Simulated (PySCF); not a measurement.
# C6H7In (InH2Ph): what the fields show

Input file:

```
{"job": {"kind": "uv", "xc": "B3LYP", "basis": "def2-SVPD", "ip": true, "nstates": 10}, "charge": 0, "multiplicity": 1}
In     1.454811     2.466339     0.013667
H      2.198654     2.979607     1.494053
H      1.556460     3.384685    -1.452941
C      0.361878     0.612621     0.003276
C      0.250371    -0.165533     1.167720
C     -0.457387    -1.367497     1.167015
C     -1.069319    -1.813661    -0.004096
C     -0.971498    -1.056829    -1.171371
C     -0.262318     0.144236    -1.165060
H      0.723593     0.167266     2.096961
H     -0.532336    -1.958811     2.083419
H     -1.624580    -2.755093    -0.007147
H     -1.450149    -1.404520    -2.090618
H     -0.197609     0.723391    -2.091658
```

Launched as:

```sh
OMP_NUM_THREADS=1 python probes_run.py task.json out
```

Geometry: PBE0-D3(BJ)/def2-SVP; core potentials replace the inner electrons of In.

Method: B3LYP/def2-SVPD, SCF density, gas phase, scalar-relativistic core potentials on the heavy atoms (PySCF 2.14.0).

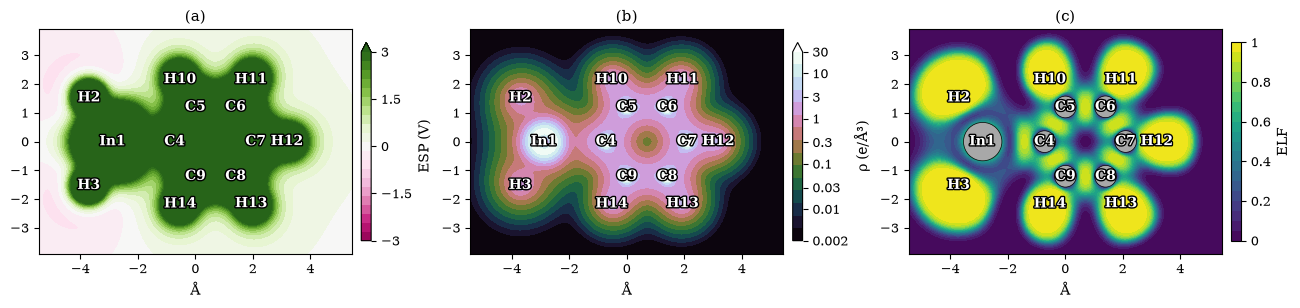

Figure 1. (a) electrostatic potential; (b) electron density; (c) electron localisation function on the molecular plane. Grey discs cover the atomic cores in the ELF map.

Interpret the plot.

Answer.
- The plane passes through In, H and C nuclei.
- C–C (1.39 Å): ρ is about 2.1 e/Å³ halfway; the ELF peaks at about 0.95 between the atoms; localised, covalent bonding.
- C–In (2.15 Å): ρ at the midpoint is about 0.66 e/Å³; the ELF peaks at about 0.95 in the valence shell of C, 0.7 Å from its nucleus, and drops to about 0.15 between the two atoms.
- C–H (1.09 Å): the density is about 2 e/Å³ at the midpoint; the ELF climbs to about 1 towards the hydrogen, as it does in any bond to H; a covalent bond by its length.
- In–H (1.73 Å): ρ at the midpoint is about 1.1 e/Å³; the ELF climbs to about 1 towards the hydrogen.
- In this plane, outside the dense part of the molecule, the potential is most negative (−0.5 V) near H2 and H3.

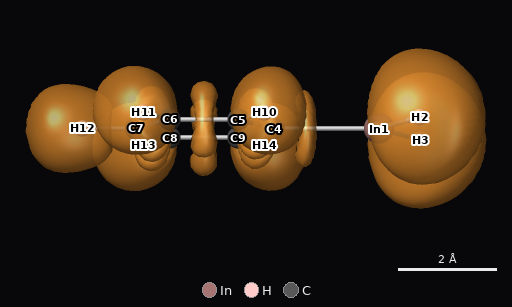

Figure 2. Isosurface of the electron localisation function at 0.8 (orange), seen from one side. Core shells and regions of very low density are left out.

Describe the localisation domains.

Answer. At this value the surface marks out six regions between bonded C–C atoms (shared pairs), seven regions around hydrogen nuclei and one lobe of the valence shell of C pointing towards In (polar bonds).

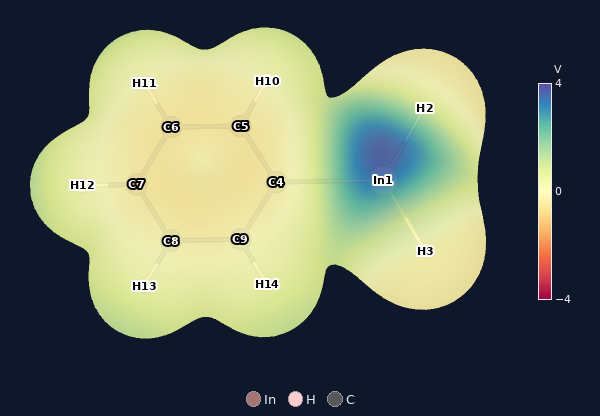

Figure 3. The electrostatic potential painted on the density surface at 0.004 e/bohr³, seen at a tilt; red is negative and blue positive.

Describe the electrostatic potential map.

Answer. The most negative region (about −0.4 V) lies over the π face of the C atoms, the most positive (about +3.7 V) over In1.

What dipole moment does the calculation give?

Answer. Its dipole moment is 0.82 D.

Cost: the TDDFT B3LYP/def2-SVPD run behind this (14 atoms in its input) took 6 min of wall time on one thread of AMD EPYC, with a peak memory of 1.1 GiB. The host was shared with other jobs, which can slow a run.
